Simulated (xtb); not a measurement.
# CH10PSi3 (SMILES [SiH3]C[Si]([SiH3])P) at GFN1-xTB

What is the vertical ionisation energy of CH10PSi3 at GFN1-xTB? 

The results are computed with xtb 6.7.1.

15 further runs of the same task are left out: 15 set aside as unsound or not needed.

## (1) The molecule

CH10PSi3 has 15 atoms, charge 0, and is taken as a doublet. SMILES: `[SiH3]C[Si]([SiH3])P`. Geometry: relaxed at GFN2-xTB. This is one conformer, not always the lowest.

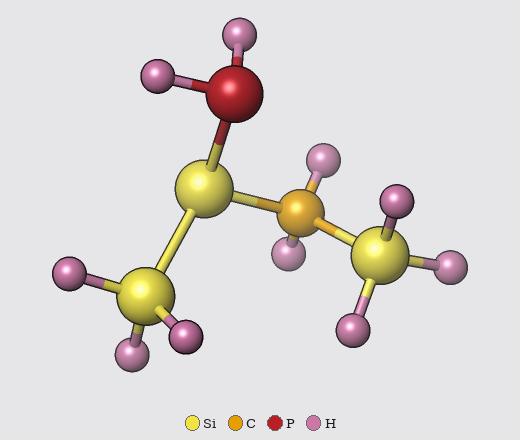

The structure, seen from a chosen angle (silicon yellow, carbon amber, phosphorus red, hydrogen pink).

## (2) Energy and forces at GFN1-xTB

struc.xyz

```xyz
15

Si    -1.95401     0.80759     0.55650
C     -0.16168     1.43911     0.39761
Si     1.09399     0.18156    -0.33317
Si     1.28549    -1.76907     0.91940
P      0.38344    -0.19698    -2.44463
H     -2.79567     1.89180     1.07041
H     -1.97139    -0.31405     1.50035
H     -2.44313     0.38053    -0.75366
H     -0.17334     2.33814    -0.22135
H      0.18986     1.75221     1.38129
H      2.35264    -2.60610     0.36060
H      0.12201    -2.65130     1.07307
H      1.69276    -1.39157     2.27592
H      1.53444    -0.86376    -2.82327
H      0.84460     1.00188    -2.95908
```

Launch:

```bash
$ xtb struc.xyz --grad -c 0 --uhf 1 --gfn 1 -P 1 > run.log 2> xtb.err
```

Log:

```text
* xtb version 6.7.1
[...]
          :  # basis functions                  64          :
[...]
          :  # electrons                        31          :
[...]
          :  Hamiltonian                  GFN1-xTB          :
[...]
          :  net charge                          0          :
          :  unpaired electrons                  1          :
[...]
   *** convergence criteria satisfied after 12 iterations ***
[...]
         ::                     SUMMARY                     ::
         :::::::::::::::::::::::::::::::::::::::::::::::::::::
         :: total energy             -15.636478524440 Eh    ::
         :: gradient norm              0.026071699465 Eh/a0 ::
         :: HOMO-LUMO gap              2.219778139987 eV    ::
         ::.................................................::
         :: SCC energy               -15.772943552195 Eh    ::
         :: -> electrostatic           0.008225150241 Eh    ::
         :: repulsion energy           0.144236211158 Eh    ::
         :: dispersion energy         -0.007771183403 Eh    ::
         :: halogen bond corr.         0.000000000000 Eh    ::
         :: add. restraining           0.000000000000 Eh    ::
         :: total charge              -0.000000000000 e     ::
         :::::::::::::::::::::::::::::::::::::::::::::::::::::
[...]
        16        1.0000           -0.3252831              -8.8514 (HOMO)
        17                         -0.2437077              -6.6316 (LUMO)
[...]
     #   Z sym  total        # sym  WBO       # sym  WBO       # sym  WBO
 ---------------------------------------------------------------------------
     1  14 Si   4.124 --     2 C    1.039     6 H    0.932     8 H    0.932
                             7 H    0.928     3 Si   0.144
     2   6 C    3.946 --     1 Si   1.039     3 Si   0.991    10 H    0.887
                             9 H    0.885
     3  14 Si   3.853 --     5 P    1.205     4 Si   1.149     2 C    0.991
                             1 Si   0.144
     4  14 Si   4.098 --     3 Si   1.149    11 H    0.913    12 H    0.913
                            13 H    0.913     5 P    0.109
     5  15 P    3.234 --     3 Si   1.205    14 H    0.933    15 H    0.930
                             4 Si   0.109
     6   1 H    0.989 --     1 Si   0.932
     7   1 H    0.989 --     1 Si   0.928
     8   1 H    0.991 --     1 Si   0.932
[...]
          | TOTAL ENERGY              -15.636478524440 Eh   |
          | GRADIENT NORM               0.026071699465 Eh/α |
          | HOMO-LUMO GAP               2.219778139987 eV   |
           -------------------------------------------------
[...]
```

Standard error:

```text
normal termination of xtb
```

Run time: 0.046 s. Hardware: 1 thread of Intel Xeon Platinum 8375C at 2.90GHz (Ice Lake), shared host.

## (3) The singlet cation

coord

```
$coord angs
    -1.9540100     0.8075900     0.5565000  Si
    -0.1616800     1.4391100     0.3976100  C
     1.0939900     0.1815600    -0.3331700  Si
     1.2854900    -1.7690700     0.9194000  Si
     0.3834400    -0.1969800    -2.4446300  P
    -2.7956700     1.8918000     1.0704100  H
    -1.9713900    -0.3140500     1.5003500  H
    -2.4431300     0.3805300    -0.7536600  H
    -0.1733400     2.3381400    -0.2213500  H
     0.1898600     1.7522100     1.3812900  H
     2.3526400    -2.6061000     0.3606000  H
     0.1220100    -2.6513000     1.0730700  H
     1.6927600    -1.3915700     2.2759200  H
     1.5344400    -0.8637600    -2.8232700  H
     0.8446000     1.0018800    -2.9590800  H
$end
```

Launch:

```bash
$ xtb coord --chrg 1 -u 0 --gfn 1 --grad --parallel 1 | tee coord.out
```

Log:

```text
* xtb version 6.7.1
[...]
          :  # basis functions                  64          :
[...]
          :  # electrons                        30          :
[...]
          :  Hamiltonian                  GFN1-xTB          :
[...]
          :  net charge                          1          :
          :  unpaired electrons                  0          :
[...]
   *** convergence criteria satisfied after 12 iterations ***
[...]
         ::                     SUMMARY                     ::
         :::::::::::::::::::::::::::::::::::::::::::::::::::::
         :: total energy             -15.227327919530 Eh    ::
         :: gradient norm              0.051703668862 Eh/a0 ::
         :: HOMO-LUMO gap              1.878757812372 eV    ::
         ::.................................................::
         :: SCC energy               -15.363792947285 Eh    ::
         :: -> electrostatic           0.087184807541 Eh    ::
         :: repulsion energy           0.144236211158 Eh    ::
         :: dispersion energy         -0.007771183403 Eh    ::
         :: halogen bond corr.         0.000000000000 Eh    ::
         :: add. restraining           0.000000000000 Eh    ::
         :: total charge               1.000000000000 e     ::
         :::::::::::::::::::::::::::::::::::::::::::::::::::::
[...]
        15        2.0000           -0.5643420             -15.3565 (HOMO)
        16                         -0.4952989             -13.4778 (LUMO)
[...]
     #   Z sym  total        # sym  WBO       # sym  WBO       # sym  WBO
 ---------------------------------------------------------------------------
     1  14 Si   3.961 --     2 C    0.923     6 H    0.920     8 H    0.919
                             7 H    0.914     3 Si   0.148
     2   6 C    3.949 --     3 Si   1.103     1 Si   0.923    10 H    0.873
                             9 H    0.869
     3  14 Si   3.819 --     5 P    1.224     2 C    1.103     4 Si   0.897
                             1 Si   0.148
     4  14 Si   3.799 --     3 Si   0.897    11 H    0.889    13 H    0.888
                            12 H    0.887     5 P    0.120
     5  15 P    3.234 --     3 Si   1.224    14 H    0.911    15 H    0.902
                             4 Si   0.120
     6   1 H    0.988 --     1 Si   0.920
     7   1 H    0.989 --     1 Si   0.914
     8   1 H    0.990 --     1 Si   0.919
[...]
          | TOTAL ENERGY              -15.227327919530 Eh   |
          | GRADIENT NORM               0.051703668862 Eh/α |
          | HOMO-LUMO GAP               1.878757812372 eV   |
           -------------------------------------------------
[...]
```

Standard error:

```text
normal termination of xtb
```

Run time: 0.046 s. Hardware: 1 thread of Intel Xeon Platinum 8375C at 2.90GHz (Ice Lake), shared host.

## (4) What came out

Level: GFN1-xTB.

| quantity | value |
| --- | --- |
| doublet CH10PSi3: total energy | -15.63648 Eh |
| doublet CH10PSi3: dipole moment | 2.44 D |
| doublet CH10PSi3: HOMO energy (partly filled) | -8.85 eV |
| doublet CH10PSi3: LUMO energy | -6.63 eV |
| doublet CH10PSi3: dispersion energy | -20.40 kJ/mol |
| doublet CH10PSi3: largest force on an atom | 0.646 eV/Å |
| singlet cation: total energy | -15.22733 Eh |
| singlet cation: HOMO energy | -15.36 eV |
| singlet cation: LUMO energy | -13.48 eV |
| singlet cation: HOMO–LUMO gap | 1.88 eV |
| singlet cation: dispersion energy | -20.40 kJ/mol |
| singlet cation: largest force on an atom | 1.754 eV/Å |
| vertical ionisation energy (to the singlet cation) | 11.134 eV |

The vertical ionisation energy comes to 11.13 eV (1074 kJ/mol). The largest force (doublet CH10PSi3) is 0.65 eV/Å: the shape isn't a stationary point for this species at this level. Only the singlet of the ionised species was computed; a triplet could lie lower. No empirical shift is applied, and without it xTB methods put this difference several eV too high. Mulliken charges (singlet cation) run from -0.24 on C2 to +0.44 on Si3.
